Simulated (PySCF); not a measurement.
C₃H₁₀OSi₂ (SMILES CO[SiH2][C@H]1C[SiH2]1)

Input

```
{"job": {"kind": "nmr", "xc": "PBE0", "basis": "pcSseg-1"}, "charge": 0, "multiplicity": 1}
C      2.936117     0.598072    -0.294944
O      1.559815     0.424480    -0.391333
Si     0.641008    -0.574338     0.502894
C     -1.069522    -0.247955    -0.173857
C     -2.249445    -0.907776     0.561412
Si    -2.297414     0.967672     0.592674
H      3.228230     1.400334    -0.973889
H      3.226780     0.865509     0.724100
H      3.463355    -0.317929    -0.574182
H      0.755890    -0.245914     1.932149
H      1.077739    -1.971168     0.344131
H     -1.131022    -0.338581    -1.253150
H     -1.990033    -1.456813     1.455823
H     -2.937816    -1.468826    -0.056106
H     -3.248076     1.627931    -0.288022
H     -1.973204     1.654244     1.830416
```

Launched as:

```sh
OMP_NUM_THREADS=1 python probes_run.py task.json out
```

Geometry: GFN2-xTB.

Computed with PBE0/pcSseg-1, SCF density, gas phase, non-relativistic in PySCF.

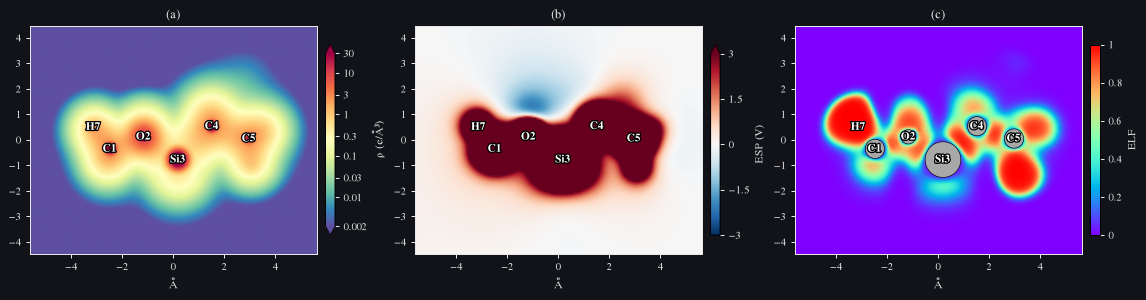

Figure 1. (a) electron density; (b) electrostatic potential; (c) ELF on the plane of atoms C1, O2 and Si3. Grey discs cover the atomic cores in the ELF map.

Q: Describe what can be read from this map.

A: The plane passes through C, O, Si and H nuclei. C–O (1.39 Å): the density is about 2.1 e/Å³ at the midpoint, with its minimum of 1.8 e/Å³ about 0.5 Å from C; the ELF peaks at about 0.85 between the atoms (a polar covalent bond). C–C (1.54 Å): ρ is about 1.5 e/Å³ halfway; the ELF peaks at about 0.90 between the atoms: localised, covalent bonding. Si–O (1.63 Å): ρ at the midpoint is about 1.2 e/Å³; the ELF peaks at about 0.85 between the atoms; a short, strongly polar bond. C–Si (1.87 Å): ρ is about 0.95 e/Å³ halfway; the ELF peaks at about 0.95 between the atoms; a covalent bond. C–H (1.09 Å): ρ is about 2 e/Å³ halfway; the ELF climbs to about 1 towards the hydrogen, as it does in any bond to H (an ordinary covalent bond to hydrogen). The ELF also peaks beside O2, away from the bonds: lone-pair regions. In this plane, outside the dense part of the molecule, the potential is most negative (−2.1 V) near O2.

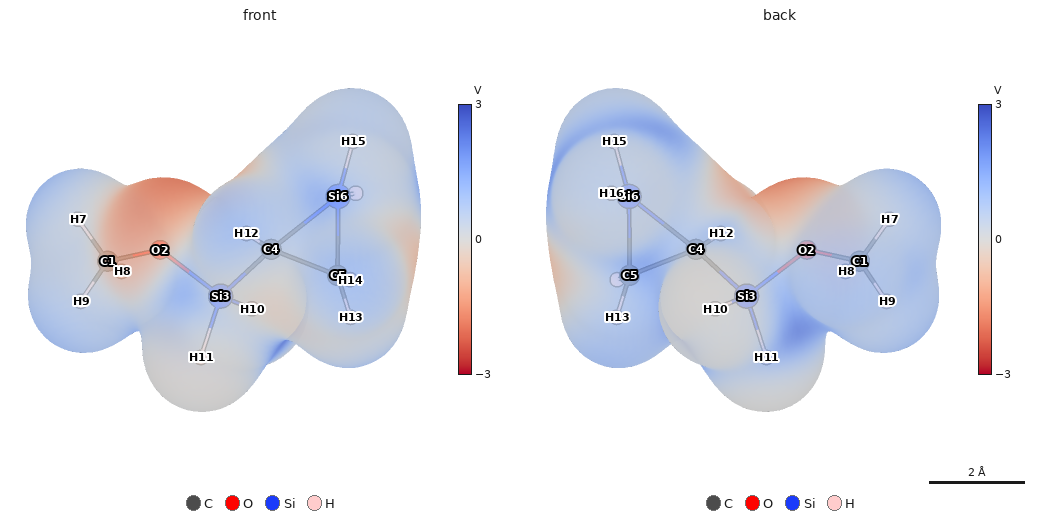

Figure 2. The molecular electrostatic potential painted on the density surface at 0.004 e/bohr³, seen from the front and from behind; red is negative and blue positive.

Q: Where is the surface potential most negative and most positive?

A: The most negative region (about −1.7 V) lies over O2, the most positive (about +2.0 V) over Si3. O2 is a likely acceptor of a hydrogen bond.

Q: How polar is the molecule by this calculation?

A: Its dipole moment is 0.43 D.

The PBE0/pcSseg-1 NMR shielding run behind this (16 atoms in its input) took 82 s of wall time on one thread of Intel Xeon at 2.5 GHz, with a peak memory of 0.74 GiB. The host was shared, so the time is rough.
